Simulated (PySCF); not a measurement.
**Atomic calculation for Al**

System: Al, configuration 1s2 2s2 2p6 3s2 4s1, multiplicity 2.
Method: unrestricted PBE0, x2c-QZVPPall plus 1 even-tempered diffuse shell per l, spin-free X2C-1e, Gaussian nucleus (PySCF).

### The program's output (extracts)
```
damping factor = 0
level_shift factor = 0
DIIS = <class 'pyscf.scf.diis.CDIIS'>
diis_start_cycle = 1
diis_space = 10
diis_damp = 0
SCF conv_tol = 1e-09
SCF conv_tol_grad = None
number electrons alpha = 7  beta = 6
XC functionals = PBE0
    C. Adamo and V. Barone.,  J. Chem. Phys. 110, 6158 (1999)
    M. Ernzerhof and G. E. Scuseria.,  J. Chem. Phys. 110, 5029 (1999)
cycle= 1 E= -242.579935690067  delta_E= -0.00401  |g|= 0.0123  |ddm|= 0.321
cycle= 2 E= -242.579955703635  delta_E= -2e-05  |g|= 0.00564  |ddm|= 0.113
cycle= 3 E= -242.579959682836  delta_E= -3.98e-06  |g|= 0.000516  |ddm|= 0.0278
cycle= 4 E= -242.579959941301  delta_E= -2.58e-07  |g|= 7.1e-05  |ddm|= 0.0227
cycle= 5 E= -242.579959973664  delta_E= -3.24e-08  |g|= 9.19e-06  |ddm|= 0.011
cycle= 6 E= -242.579959973997  delta_E= -3.34e-10  |g|= 6.36e-07  |ddm|= 0.00117
converged SCF energy = -242.579959973997  <S^2> = 0.75004988  2S+1 = 2.0000499
```

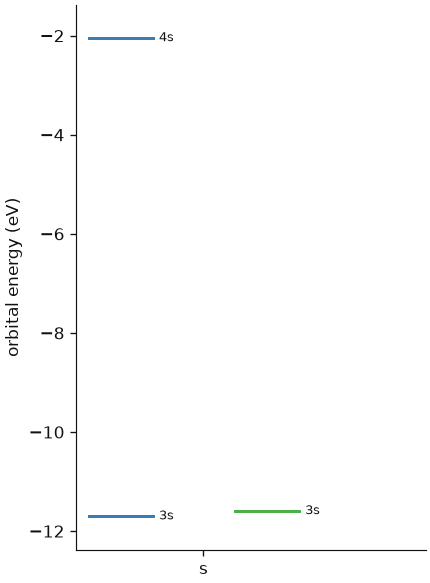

Fig. 1: Orbital energies of the mean field, from the top down to −11.7 eV, by angular momentum, α spin at the left of each column and β at the right; ×n counts the orbitals under one label. Empty levels that the record names by l alone aren't drawn. The highest filled orbital is 4s α at −2.05 eV, the lowest empty one p α at −4.29 eV.

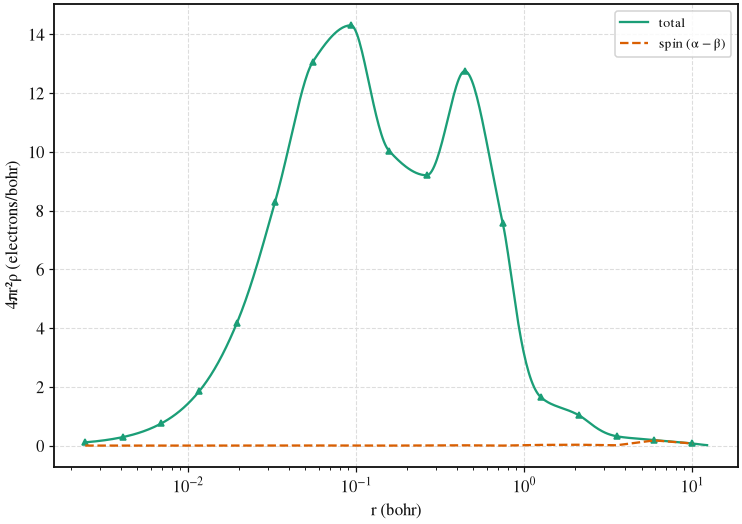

Fig. 2: Spherically averaged radial density 4πr²ρ of the mean field and its spin part; markers are the stored points, which are sparse, and the line is a monotone interpolation between them. The largest stored value is 14.3 electrons/bohr at r = 0.093 bohr. Root-mean-square radii of the shells: 1s 0.139, 2p 0.678, 2s 0.682, 3s 2.59, 4s 7.55 bohr.

### Input file
```python
from pyscf import gto, scf, dft, mp, cc
import basis_set_exchange as bse
mol = gto.M(atom="Al 0 0 0", charge=0, spin=1, symmetry="D2h",
            basis=gto.basis.parse(bse.get_basis("x2c-QZVPPall", elements=["Al"], fmt="nwchem", augment_diffuse=1)),
            nucmod="G")
mf = dft.UKS(mol, xc="PBE0").sfx2c1e()
mf.irrep_nelec = {'Ag': (4, 3), 'B1u': (1, 1), 'B2u': (1, 1), 'B3u': (1, 1)}
mf.kernel()
```

The script is an equivalent of what the driver set up; the driver started from orbitals of its own, so the log can be shorter than this script's would be, and it computed the properties (radii, ⟨L²⟩, response) afterwards. It held the occupations shell by shell, which the script's counts by irreducible representation don't always enforce.

### Summary

```tsv
quantity	value
outcome	converged
total energy	−242.579960 hartree
⟨S²⟩	0.750
SCF iterations	6
hardware	1 CPU thread, shared host
CPU time	12 s (integrals apart)
```

### Remarks

The driver held the occupations shell by shell, and empty p levels lie below the filled 4s. This is not the ground configuration of the species. Limits: unstable response matrix: no polarizability.
